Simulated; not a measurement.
**ClGaH₂O···NH₃: density, localisation and related maps**

Input file:

```
crystal:
  periodic: [false, false, false]
  atoms:
    - { symbol: Ga, position_ang: [0.0, 0.0, 0.0] }
    - { symbol: "N", position_ang: [0.0, 0.0, 2.28] }
    - { symbol: H, position_ang: [-0.877, -0.2713, 2.81] }
    - { symbol: H, position_ang: [0.877, 0.2713, 2.81] }
    - { symbol: H, position_ang: [1.3596, 0.0, -0.785] }
    - { symbol: O, position_ang: [-1.5501, 0.0, -0.895] }
    - { symbol: H, position_ang: [-2.0598, -0.8467, -0.6865] }
    - { symbol: Cl, position_ang: [-0.3177, 2.3894, 0.8009] }
    - { symbol: H, position_ang: [-0.1707, 1.2836, 2.0133] }
basis:
  gaussian: { orbitals: def2-SVP }
hamiltonian:
  xc: pbe
relax:
  f_tol: 0.15
  max_steps: 25
  restrain:
    - { distance: [0, 7], at: 2.24, k: 30.0 }
    - { distance: [8, 1], at: 1.06, k: 30.0 }
    - { distance: [0, 1], at: 3.13, k: 30.0 }
    - { distance: [8, 7], at: 2.57, k: 30.0 }
output:
  orbitals: {}
```

Command:

```sh
dft run input.yaml --threads 2 --pin off --max-ram 3072MiB --backend cpu --events-out ev --progress --plain --runs-dir out
```

The fields are those of the run's last geometry, not of the input's.

Not at a stationary point (largest force 0.9 eV/Å).

All numbers below come from RKS PBE/def2-SVP.

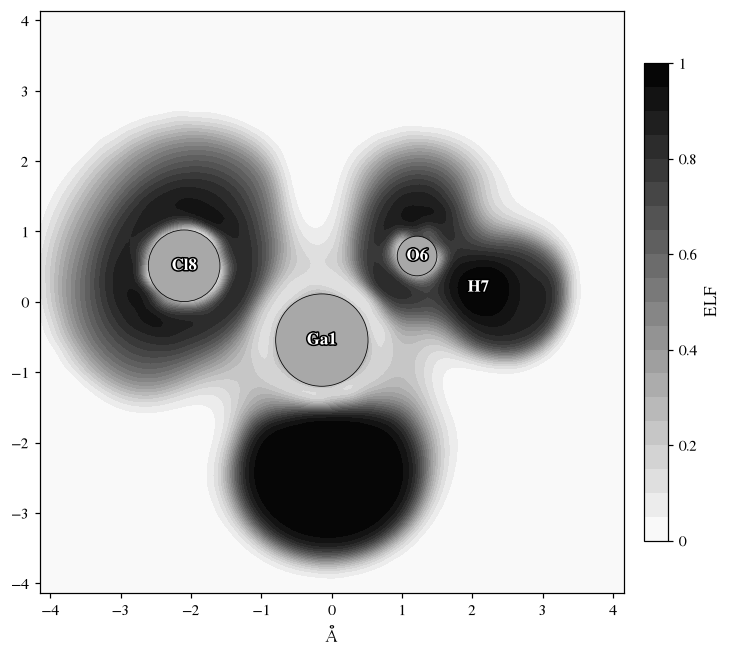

Figure 1. ELF on the plane of atoms Ga1, O6 and H7. Grey discs cover the atomic cores.

> Describe what can be read from this map.

The plane passes through Ga, O, H and Cl nuclei. Ga–O (1.81 Å): the ELF peaks at about 0.85 in the valence shell of O, 0.6 Å from its nucleus, and is about 0.20 at the midpoint. Ga–Cl (2.22 Å): the ELF peaks at about 0.85 in the valence shell of Cl, 0.9 Å from its nucleus, and is about 0.55 at the midpoint. O–H (0.98 Å): the ELF climbs to about 1 towards the hydrogen, as it does in any bond to H (an ordinary covalent bond to hydrogen). The ELF also peaks beside Cl8 and O6, away from the bonds: lone-pair regions.

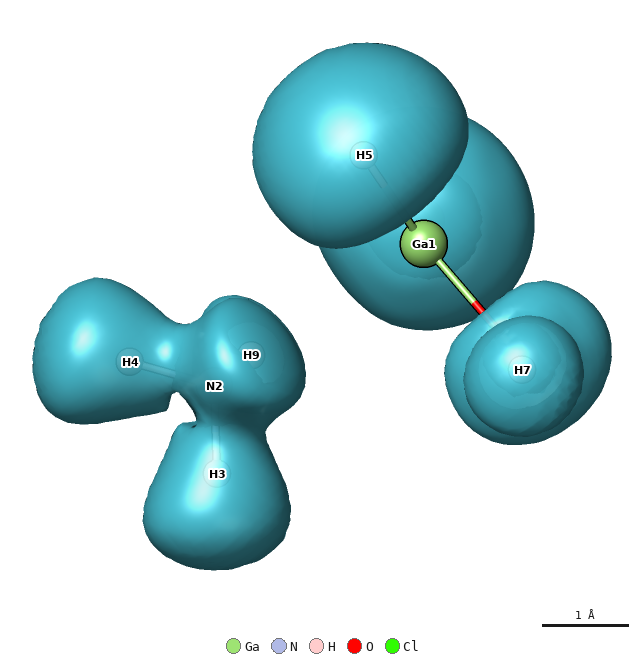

Figure 2. Isosurface of the ELF at 0.75 (cyan), seen at a tilt. Core shells and regions of very low density are left out.

> Describe the localisation domains.

The surface consists of one region around a hydrogen nucleus, one region wrapped around Cl (its valence shell), one joined region spread over several atoms (H, N), in which their bonds and any lone pairs are merged and one joined region spread over several atoms (H, O), in which their bonds and any lone pairs are merged. Along the contacts the grid gives the following. Ga1···N2 (3.11 Å): the ELF dips to about 0.10 between them.

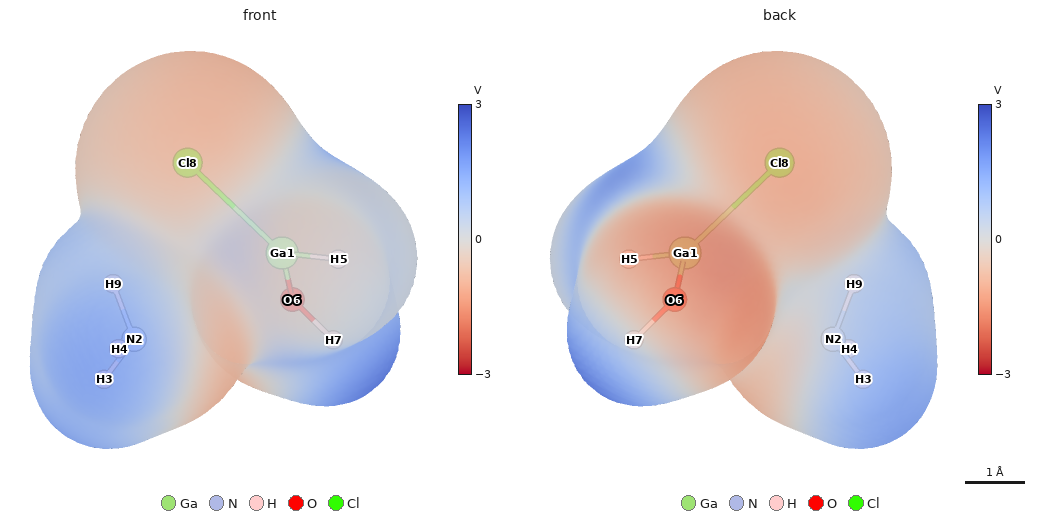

Figure 3. The molecular electrostatic potential painted on the density surface at 0.002 e/bohr³, seen from the front and from behind; red is negative and blue positive.

> Which sites attract a positive test charge, and which a negative one?

A positive charge is drawn to the negative regions and a negative charge to the positive ones. The most negative region (about −1.8 V) lies over O6, the most positive (about +2.2 V) over H7. O6 is a likely acceptor of a hydrogen bond.

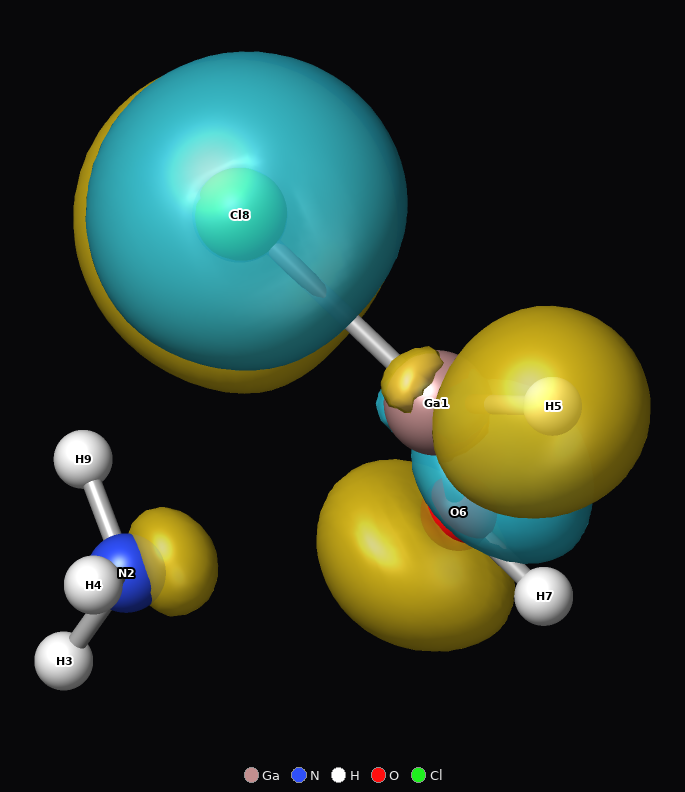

Figure 4. The HOMO−1 at ±0.08 Å⁻³ᐟ² (yellow and cyan are the two phases), seen at a tilt.

> Describe this orbital and give its energy.

By Hirshfeld shares it lies mainly on Cl8 (about 70 %), O6 (about 15 %) and Ga1 (about 10 %); largely a lone pair of Cl8. Its energy is −6.81 eV.

Cost: the PBE/def2-SVP relaxation behind this (9 atoms in its input) took 22 s (wall time) on 2 threads of Intel Xeon Platinum 8259CL (Skylake/Cascade Lake), with a peak memory of 0.17 GiB. The host was shared with other jobs. The program was a development build.
